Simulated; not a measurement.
Molecular dynamics, with input and output: AlNH4ClOF (part 1 of 3)

System: AlNH4ClOF.
Method: RKS PBE/def2-mTZVP.

It belongs to a series of runs on one base structure; here: dynamics from the highest image of the converged band.

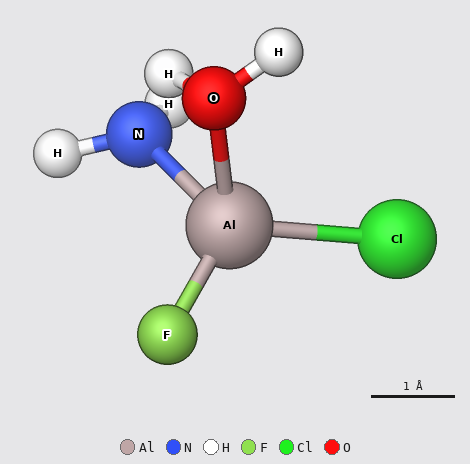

**Figure 1.** The structure as given in the input (ball-and-stick view, seen at a tilt). Sticks mark near contacts. Bond lengths as drawn: Al–Cl 2.13 Å, Al–F 1.67 Å, Al–N 1.89 Å, Al–O 1.91 Å, H–N 1.02 Å and H–O 0.98 to 1.15 Å.

### Input
```yaml
crystal:
  periodic: [false, false, false]
  atoms:
    - { symbol: Al, position_ang: [-0.100643, 0.235453, 0.157192] }
    - { symbol: "N", position_ang: [-0.089258, 0.070091, 2.042421] }
    - { symbol: H, position_ang: [-0.796173, -0.502021, 2.508268] }
    - { symbol: H, position_ang: [0.795413, -0.047712, 2.541345] }
    - { symbol: F, position_ang: [1.391674, 0.169928, -0.590033] }
    - { symbol: Cl, position_ang: [-1.787161, -0.606146, -0.830309] }
    - { symbol: O, position_ang: [-0.518578, 2.02273, 0.682449] }
    - { symbol: H, position_ang: [-1.414661, 2.363247, 0.500175] }
    - { symbol: H, position_ang: [-0.477814, 1.453234, 1.679389] }
basis:
  gaussian: { orbitals: def2-mTZVP }
hamiltonian:
  xc: pbe
md:
  timestep: 0.5
  n_steps: 200
  ensemble: nve
  temperature: 100.0
  initial_velocities: maxwell_boltzmann
  seed: 9193
```

Machine: 4 threads of Arm Neoverse V2, 24 GiB of memory available, shared host.

Run as:
```bash
dft run input.yaml --threads 4 --pin off --max-ram 5120MiB --backend cpu --events-out ev --progress --plain --runs-dir out
```

### Log
```
Engine: dft, aarch64-unknown-linux-gnu
Functional definition: PBE
  parameter kappa = 0.804
  parameter beta = 0.06672455060314922
  exchange = pbe_x(kappa = kappa, mu = beta*pi^2/3)
  correlation = pbe_c(beta = beta)
1069 factors; their error is unknown
mean field evaluation 1: about -25416.9747 eV, gradient 9.5e1 eV
mean field evaluation 2: about -25370.4559 eV, gradient 1.7e2 eV
mean field evaluation 4: about -25431.6186 eV, gradient 1.2e1 eV
mean field evaluation 8: about -25431.9172 eV, gradient 1.4e-1 eV
mean field evaluation 16: about -25431.8863 eV, gradient 1.8e-4 eV
mean field -25431.88632315 eV, -934.6045840241 hartree, gradient 5.4e-5 eV, S^2 0.000000; 0 other end points of the search recorded, 0 dependent functions left out
the calculation of the forces begins
reference -25431.88636619 eV, -934.6045856059 hartree; 29, 29 occupied and 89, 89 virtual orbitals, 1069 factors
md step     0: t =     0.00 fs  T =   100.0 K  F+E_penalty+E_count = -25431.88632315 eV  E_kin = 0.090482 eV  conserved = -25431.79584115 eV  (27 SCF iters)
these checks for a lower state are left out or cut short: starts, cluster_reference, orbital_swaps, neighbouring_geometries, increment
1069 factors; their error is unknown
mean field -25431.88480858 eV, -934.6045283647 hartree, gradient 1.4e-5 eV, S^2 0.000000; 0 other end points of the search recorded, 0 dependent functions left out
the calculation of the forces begins
reference -25431.88485165 eV, -934.6045299474 hartree; 29, 29 occupied and 89, 89 virtual orbitals, 1069 factors
md step     1: t =     0.50 fs  T =    98.4 K  F+E_penalty+E_count = -25431.88480858 eV  E_kin = 0.089005 eV  conserved = -25431.79580320 eV  (31 SCF iters)
[... from here on the SCF iterations and repeated set-up lines of each step are left out, up to the last step ...]
md step     2: t =     1.00 fs  T =    94.2 K  F+E_penalty+E_count = -25431.88094625 eV  E_kin = 0.085232 eV  conserved = -25431.79571462 eV  (31 SCF iters)
md step     3: t =     1.50 fs  T =    89.0 K  F+E_penalty+E_count = -25431.87611285 eV  E_kin = 0.080498 eV  conserved = -25431.79561533 eV  (31 SCF iters)
md step     4: t =     2.00 fs  T =    84.4 K  F+E_penalty+E_count = -25431.87186832 eV  E_kin = 0.076324 eV  conserved = -25431.79554405 eV  (30 SCF iters)
md step     5: t =     2.50 fs  T =    81.6 K  F+E_penalty+E_count = -25431.86934124 eV  E_kin = 0.073815 eV  conserved = -25431.79552640 eV  (31 SCF iters)
md step     6: t =     3.00 fs  T =    81.0 K  F+E_penalty+E_count = -25431.86882109 eV  E_kin = 0.073254 eV  conserved = -25431.79556743 eV  (31 SCF iters)
md step     7: t =     3.50 fs  T =    81.8 K  F+E_penalty+E_count = -25431.86967404 eV  E_kin = 0.074023 eV  conserved = -25431.79565113 eV  (31 SCF iters)
md step     8: t =     4.00 fs  T =    82.7 K  F+E_penalty+E_count = -25431.87060102 eV  E_kin = 0.074857 eV  conserved = -25431.79574383 eV  (31 SCF iters)
md step     9: t =     4.50 fs  T =    82.2 K  F+E_penalty+E_count = -25431.87017220 eV  E_kin = 0.074368 eV  conserved = -25431.79580461 eV  (31 SCF iters)
md step    10: t =     5.00 fs  T =    79.2 K  F+E_penalty+E_count = -25431.86746717 eV  E_kin = 0.071665 eV  conserved = -25431.79580174 eV  (31 SCF iters)
md step    11: t =     5.50 fs  T =    73.9 K  F+E_penalty+E_count = -25431.86256192 eV  E_kin = 0.066832 eV  conserved = -25431.79572976 eV  (31 SCF iters)
md step    12: t =     6.00 fs  T =    67.4 K  F+E_penalty+E_count = -25431.85659598 eV  E_kin = 0.060977 eV  conserved = -25431.79561850 eV  (31 SCF iters)
md step    13: t =     6.50 fs  T =    61.6 K  F+E_penalty+E_count = -25431.85130052 eV  E_kin = 0.055778 eV  conserved = -25431.79552226 eV  (32 SCF iters)
md step    14: t =     7.00 fs  T =    58.2 K  F+E_penalty+E_count = -25431.84816458 eV  E_kin = 0.052674 eV  conserved = -25431.79549038 eV  (32 SCF iters)
md step    15: t =     7.50 fs  T =    57.6 K  F+E_penalty+E_count = -25431.84768310 eV  E_kin = 0.052145 eV  conserved = -25431.79553783 eV  (31 SCF iters)
md step    16: t =     8.00 fs  T =    59.1 K  F+E_penalty+E_count = -25431.84912818 eV  E_kin = 0.053491 eV  conserved = -25431.79563673 eV  (31 SCF iters)
md step    17: t =     8.50 fs  T =    61.0 K  F+E_penalty+E_count = -25431.85096943 eV  E_kin = 0.055234 eV  conserved = -25431.79573506 eV  (29 SCF iters)
md step    18: t =     9.00 fs  T =    61.8 K  F+E_penalty+E_count = -25431.85166825 eV  E_kin = 0.055881 eV  conserved = -25431.79578687 eV  (31 SCF iters)
md step    19: t =     9.50 fs  T =    60.4 K  F+E_penalty+E_count = -25431.85039190 eV  E_kin = 0.054619 eV  conserved = -25431.79577331 eV  (31 SCF iters)
md step    20: t =    10.00 fs  T =    57.0 K  F+E_penalty+E_count = -25431.84731847 eV  E_kin = 0.051612 eV  conserved = -25431.79570628 eV  (31 SCF iters)
md step    21: t =    10.50 fs  T =    52.9 K  F+E_penalty+E_count = -25431.84346990 eV  E_kin = 0.047853 eV  conserved = -25431.79561696 eV  (31 SCF iters)
md step    22: t =    11.00 fs  T =    49.4 K  F+E_penalty+E_count = -25431.84023044 eV  E_kin = 0.044689 eV  conserved = -25431.79554112 eV  (32 SCF iters)
md step    23: t =    11.50 fs  T =    47.8 K  F+E_penalty+E_count = -25431.83878313 eV  E_kin = 0.043277 eV  conserved = -25431.79550651 eV  (24 SCF iters)
md step    24: t =    12.00 fs  T =    48.8 K  F+E_penalty+E_count = -25431.83966979 eV  E_kin = 0.044145 eV  conserved = -25431.79552464 eV  (24 SCF iters)
md step    25: t =    12.50 fs  T =    52.0 K  F+E_penalty+E_count = -25431.84260849 eV  E_kin = 0.047021 eV  conserved = -25431.79558764 eV  (32 SCF iters)
md step    26: t =    13.00 fs  T =    56.3 K  F+E_penalty+E_count = -25431.84661981 eV  E_kin = 0.050950 eV  conserved = -25431.79567023 eV  (32 SCF iters)
md step    27: t =    13.50 fs  T =    60.4 K  F+E_penalty+E_count = -25431.85042867 eV  E_kin = 0.054691 eV  conserved = -25431.79573742 eV  (32 SCF iters)
md step    28: t =    14.00 fs  T =    63.3 K  F+E_penalty+E_count = -25431.85301255 eV  E_kin = 0.057255 eV  conserved = -25431.79575790 eV  (31 SCF iters)
md step    29: t =    14.50 fs  T =    64.5 K  F+E_penalty+E_count = -25431.85407976 eV  E_kin = 0.058359 eV  conserved = -25431.79572026 eV  (32 SCF iters)
md step    30: t =    15.00 fs  T =    64.8 K  F+E_penalty+E_count = -25431.85423325 eV  E_kin = 0.058591 eV  conserved = -25431.79564249 eV  (32 SCF iters)
md step    31: t =    15.50 fs  T =    65.3 K  F+E_penalty+E_count = -25431.85468361 eV  E_kin = 0.059118 eV  conserved = -25431.79556589 eV  (32 SCF iters)
md step    32: t =    16.00 fs  T =    67.5 K  F+E_penalty+E_count = -25431.85661249 eV  E_kin = 0.061079 eV  conserved = -25431.79553307 eV  (32 SCF iters)
md step    33: t =    16.50 fs  T =    71.8 K  F+E_penalty+E_count = -25431.86052274 eV  E_kin = 0.064960 eV  conserved = -25431.79556289 eV  (32 SCF iters)
md step    34: t =    17.00 fs  T =    77.7 K  F+E_penalty+E_count = -25431.86595037 eV  E_kin = 0.070310 eV  conserved = -25431.79564023 eV  (32 SCF iters)
md step    35: t =    17.50 fs  T =    84.0 K  F+E_penalty+E_count = -25431.87169316 eV  E_kin = 0.075966 eV  conserved = -25431.79572686 eV  (32 SCF iters)
md step    36: t =    18.00 fs  T =    89.1 K  F+E_penalty+E_count = -25431.87639599 eV  E_kin = 0.080612 eV  conserved = -25431.79578366 eV  (29 SCF iters)
md step    37: t =    18.50 fs  T =    92.1 K  F+E_penalty+E_count = -25431.87915748 eV  E_kin = 0.083368 eV  conserved = -25431.79578934 eV  (31 SCF iters)
md step    38: t =    19.00 fs  T =    93.0 K  F+E_penalty+E_count = -25431.87987016 eV  E_kin = 0.084124 eV  conserved = -25431.79574654 eV  (31 SCF iters)
md step    39: t =    19.50 fs  T =    92.3 K  F+E_penalty+E_count = -25431.87918951 eV  E_kin = 0.083513 eV  conserved = -25431.79567671 eV  (31 SCF iters)
md step    40: t =    20.00 fs  T =    91.3 K  F+E_penalty+E_count = -25431.87820238 eV  E_kin = 0.082593 eV  conserved = -25431.79560943 eV  (32 SCF iters)
md step    41: t =    20.50 fs  T =    91.1 K  F+E_penalty+E_count = -25431.87796208 eV  E_kin = 0.082391 eV  conserved = -25431.79557114 eV  (31 SCF iters)
md step    42: t =    21.00 fs  T =    92.3 K  F+E_penalty+E_count = -25431.87907158 eV  E_kin = 0.083496 eV  conserved = -25431.79557595 eV  (31 SCF iters)
md step    43: t =    21.50 fs  T =    94.9 K  F+E_penalty+E_count = -25431.88146035 eV  E_kin = 0.085839 eV  conserved = -25431.79562101 eV  (31 SCF iters)
md step    44: t =    22.00 fs  T =    98.1 K  F+E_penalty+E_count = -25431.88443235 eV  E_kin = 0.088746 eV  conserved = -25431.79568650 eV  (31 SCF iters)
md step    45: t =    22.50 fs  T =   100.8 K  F+E_penalty+E_count = -25431.88697881 eV  E_kin = 0.091236 eV  conserved = -25431.79574236 eV  (31 SCF iters)
md step    46: t =    23.00 fs  T =   102.2 K  F+E_penalty+E_count = -25431.88824743 eV  E_kin = 0.092487 eV  conserved = -25431.79576071 eV  (31 SCF iters)
md step    47: t =    23.50 fs  T =   101.9 K  F+E_penalty+E_count = -25431.88796892 eV  E_kin = 0.092238 eV  conserved = -25431.79573053 eV  (31 SCF iters)
md step    48: t =    24.00 fs  T =   100.5 K  F+E_penalty+E_count = -25431.88661685 eV  E_kin = 0.090950 eV  conserved = -25431.79566642 eV  (31 SCF iters)
md step    49: t =    24.50 fs  T =    99.0 K  F+E_penalty+E_count = -25431.88518025 eV  E_kin = 0.089578 eV  conserved = -25431.79560182 eV  (31 SCF iters)
md step    50: t =    25.00 fs  T =    98.5 K  F+E_penalty+E_count = -25431.88465200 eV  E_kin = 0.089082 eV  conserved = -25431.79556959 eV  (31 SCF iters)
md step    51: t =    25.50 fs  T =    99.4 K  F+E_penalty+E_count = -25431.88552854 eV  E_kin = 0.089946 eV  conserved = -25431.79558212 eV  (31 SCF iters)
md step    52: t =    26.00 fs  T =   101.7 K  F+E_penalty+E_count = -25431.88761510 eV  E_kin = 0.091988 eV  conserved = -25431.79562701 eV  (31 SCF iters)
md step    53: t =    26.50 fs  T =   104.5 K  F+E_penalty+E_count = -25431.89021060 eV  E_kin = 0.094533 eV  conserved = -25431.79567809 eV  (31 SCF iters)
md step    54: t =    27.00 fs  T =   107.0 K  F+E_penalty+E_count = -25431.89250666 eV  E_kin = 0.096795 eV  conserved = -25431.79571201 eV  (31 SCF iters)
md step    55: t =    27.50 fs  T =   108.6 K  F+E_penalty+E_count = -25431.89395457 eV  E_kin = 0.098237 eV  conserved = -25431.79571787 eV  (29 SCF iters)
md step    56: t =    28.00 fs  T =   109.1 K  F+E_penalty+E_count = -25431.89444508 eV  E_kin = 0.098747 eV  conserved = -25431.79569800 eV  (31 SCF iters)
md step    57: t =    28.50 fs  T =   109.0 K  F+E_penalty+E_count = -25431.89427831 eV  E_kin = 0.098614 eV  conserved = -25431.79566411 eV  (31 SCF iters)
md step    58: t =    29.00 fs  T =   108.7 K  F+E_penalty+E_count = -25431.89398109 eV  E_kin = 0.098349 eV  conserved = -25431.79563185 eV  (31 SCF iters)
md step    59: t =    29.50 fs  T =   108.8 K  F+E_penalty+E_count = -25431.89405820 eV  E_kin = 0.098443 eV  conserved = -25431.79561549 eV  (31 SCF iters)
md step    60: t =    30.00 fs  T =   109.6 K  F+E_penalty+E_count = -25431.89476691 eV  E_kin = 0.099144 eV  conserved = -25431.79562270 eV  (31 SCF iters)
md step    61: t =    30.50 fs  T =   110.9 K  F+E_penalty+E_count = -25431.89599771 eV  E_kin = 0.100347 eV  conserved = -25431.79565086 eV  (30 SCF iters)
md step    62: t =    31.00 fs  T =   112.3 K  F+E_penalty+E_count = -25431.89731841 eV  E_kin = 0.101632 eV  conserved = -25431.79568691 eV  (31 SCF iters)
md step    63: t =    31.50 fs  T =   113.3 K  F+E_penalty+E_count = -25431.89818346 eV  E_kin = 0.102472 eV  conserved = -25431.79571136 eV  (31 SCF iters)
md step    64: t =    32.00 fs  T =   113.3 K  F+E_penalty+E_count = -25431.89823382 eV  E_kin = 0.102526 eV  conserved = -25431.79570830 eV  (31 SCF iters)
md step    65: t =    32.50 fs  T =   112.6 K  F+E_penalty+E_count = -25431.89753505 eV  E_kin = 0.101859 eV  conserved = -25431.79567631 eV  (31 SCF iters)
md step    66: t =    33.00 fs  T =   111.6 K  F+E_penalty+E_count = -25431.89659103 eV  E_kin = 0.100958 eV  conserved = -25431.79563270 eV  (30 SCF iters)
md step    67: t =    33.50 fs  T =   111.0 K  F+E_penalty+E_count = -25431.89607719 eV  E_kin = 0.100473 eV  conserved = -25431.79560439 eV  (31 SCF iters)
md step    68: t =    34.00 fs  T =   111.4 K  F+E_penalty+E_count = -25431.89643253 eV  E_kin = 0.100823 eV  conserved = -25431.79560986 eV  (31 SCF iters)
md step    69: t =    34.50 fs  T =   112.7 K  F+E_penalty+E_count = -25431.89758384 eV  E_kin = 0.101939 eV  conserved = -25431.79564507 eV  (31 SCF iters)
md step    70: t =    35.00 fs  T =   114.2 K  F+E_penalty+E_count = -25431.89900400 eV  E_kin = 0.103317 eV  conserved = -25431.79568705 eV  (31 SCF iters)
md step    71: t =    35.50 fs  T =   115.3 K  F+E_penalty+E_count = -25431.90005398 eV  E_kin = 0.104343 eV  conserved = -25431.79571129 eV  (30 SCF iters)
md step    72: t =    36.00 fs  T =   115.7 K  F+E_penalty+E_count = -25431.90035507 eV  E_kin = 0.104648 eV  conserved = -25431.79570720 eV  (31 SCF iters)
md step    73: t =    36.50 fs  T =   115.2 K  F+E_penalty+E_count = -25431.89995791 eV  E_kin = 0.104277 eV  conserved = -25431.79568117 eV  (31 SCF iters)
md step    74: t =    37.00 fs  T =   114.5 K  F+E_penalty+E_count = -25431.89925828 eV  E_kin = 0.103610 eV  conserved = -25431.79564796 eV  (30 SCF iters)
md step    75: t =    37.50 fs  T =   114.0 K  F+E_penalty+E_count = -25431.89877203 eV  E_kin = 0.103150 eV  conserved = -25431.79562210 eV  (31 SCF iters)
md step    76: t =    38.00 fs  T =   114.2 K  F+E_penalty+E_count = -25431.89890459 eV  E_kin = 0.103292 eV  conserved = -25431.79561307 eV  (31 SCF iters)
md step    77: t =    38.50 fs  T =   115.1 K  F+E_penalty+E_count = -25431.89979385 eV  E_kin = 0.104169 eV  conserved = -25431.79562472 eV  (31 SCF iters)
md step    78: t =    39.00 fs  T =   116.7 K  F+E_penalty+E_count = -25431.90124647 eV  E_kin = 0.105592 eV  conserved = -25431.79565493 eV  (31 SCF iters)
md step    79: t =    39.50 fs  T =   118.3 K  F+E_penalty+E_count = -25431.90277439 eV  E_kin = 0.107079 eV  conserved = -25431.79569491 eV  (31 SCF iters)
md step    80: t =    40.00 fs  T =   119.4 K  F+E_penalty+E_count = -25431.90374034 eV  E_kin = 0.108011 eV  conserved = -25431.79572952 eV  (31 SCF iters)
md step    81: t =    40.50 fs  T =   119.2 K  F+E_penalty+E_count = -25431.90360169 eV  E_kin = 0.107861 eV  conserved = -25431.79574091 eV  (31 SCF iters)
md step    82: t =    41.00 fs  T =   117.7 K  F+E_penalty+E_count = -25431.90218641 eV  E_kin = 0.106469 eV  conserved = -25431.79571753 eV  (31 SCF iters)
md step    83: t =    41.50 fs  T =   115.2 K  F+E_penalty+E_count = -25431.89986433 eV  E_kin = 0.104201 eV  conserved = -25431.79566355 eV  (31 SCF iters)
md step    84: t =    42.00 fs  T =   112.6 K  F+E_penalty+E_count = -25431.89746757 eV  E_kin = 0.101864 eV  conserved = -25431.79560326 eV  (31 SCF iters)
md step    85: t =    42.50 fs  T =   110.9 K  F+E_penalty+E_count = -25431.89591519 eV  E_kin = 0.100345 eV  conserved = -25431.79557005 eV  (31 SCF iters)
md step    86: t =    43.00 fs  T =   110.7 K  F+E_penalty+E_count = -25431.89570887 eV  E_kin = 0.100124 eV  conserved = -25431.79558511 eV  (31 SCF iters)
md step    87: t =    43.50 fs  T =   111.6 K  F+E_penalty+E_count = -25431.89661907 eV  E_kin = 0.100979 eV  conserved = -25431.79564038 eV  (31 SCF iters)
md step    88: t =    44.00 fs  T =   112.8 K  F+E_penalty+E_count = -25431.89780746 eV  E_kin = 0.102105 eV  conserved = -25431.79570231 eV  (31 SCF iters)
md step    89: t =    44.50 fs  T =   113.4 K  F+E_penalty+E_count = -25431.89833027 eV  E_kin = 0.102596 eV  conserved = -25431.79573436 eV  (31 SCF iters)
```

Cost: the PBE/def2-mTZVP dynamics run behind this (9 atoms in its input) took 4.1 min (wall time) on 4 threads of Arm Neoverse V2. The machine was shared, and the program was a development build.
